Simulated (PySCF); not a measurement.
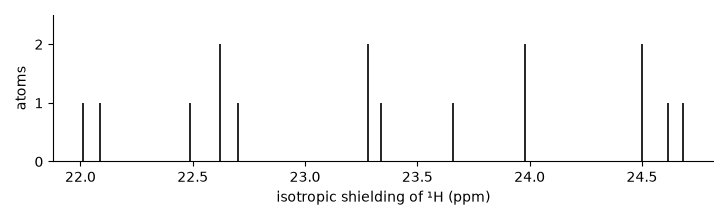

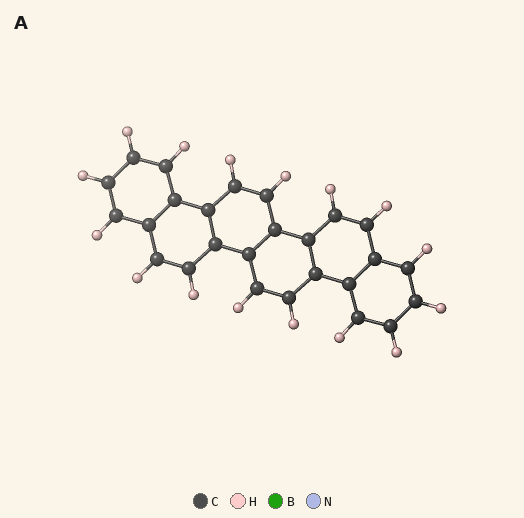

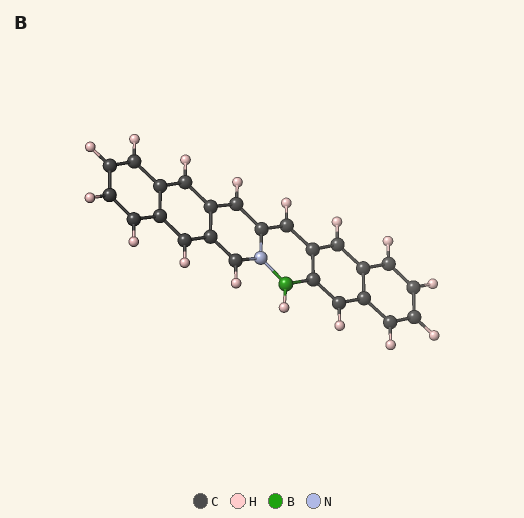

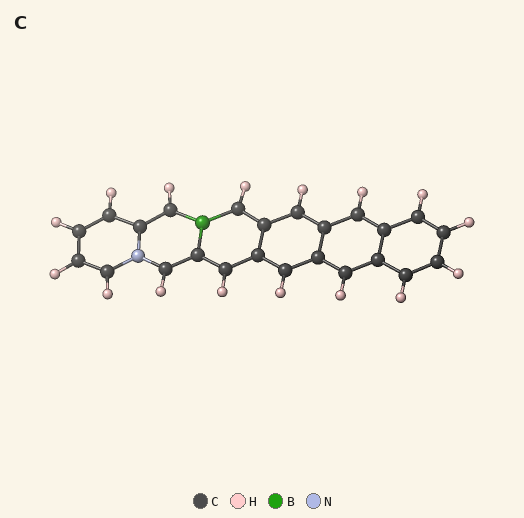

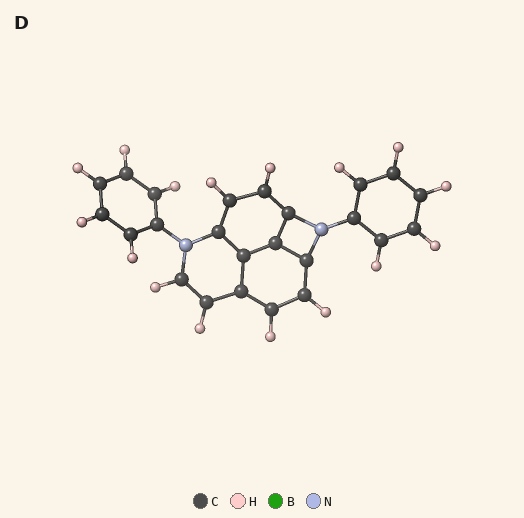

The sticks are computed shieldings of one of the molecules, for one fixed geometry (GFN2-xTB) without averaging over rotations. Low shielding means a high chemical shift. Method: GIAO KT3/pcSseg-1 NMR shielding, non-relativistic, gas phase (PySCF 2.14.0).

> Match the spectrum to a structure.

C, `C1=CC2=CB3C=c4cc5cc6ccccc6cc5cc4=CC3=CN2C=C1`. Its 16 H atoms give lines at 22.01, 22.09, 22.49, 22.62 (2 atoms), 22.70, 23.28 (2 atoms), 23.34, 23.66, 23.98 (2 atoms), 24.50 (2 atoms), 24.61, 24.68 ppm.

The geometry is semi-empirical. Around B such bond lengths and angles can be off by a tenth of an ångström or more and by several degrees, and values that hang on the shape move with them.

Timing: 4 timed runs behind this (KT3/pcSseg-1 NMR shielding; inputs of 42 atoms) took 48 to 81 s of wall time each, on one thread of various AMD EPYC and Arm Neoverse processors. The hosts were shared, so the times are rough.
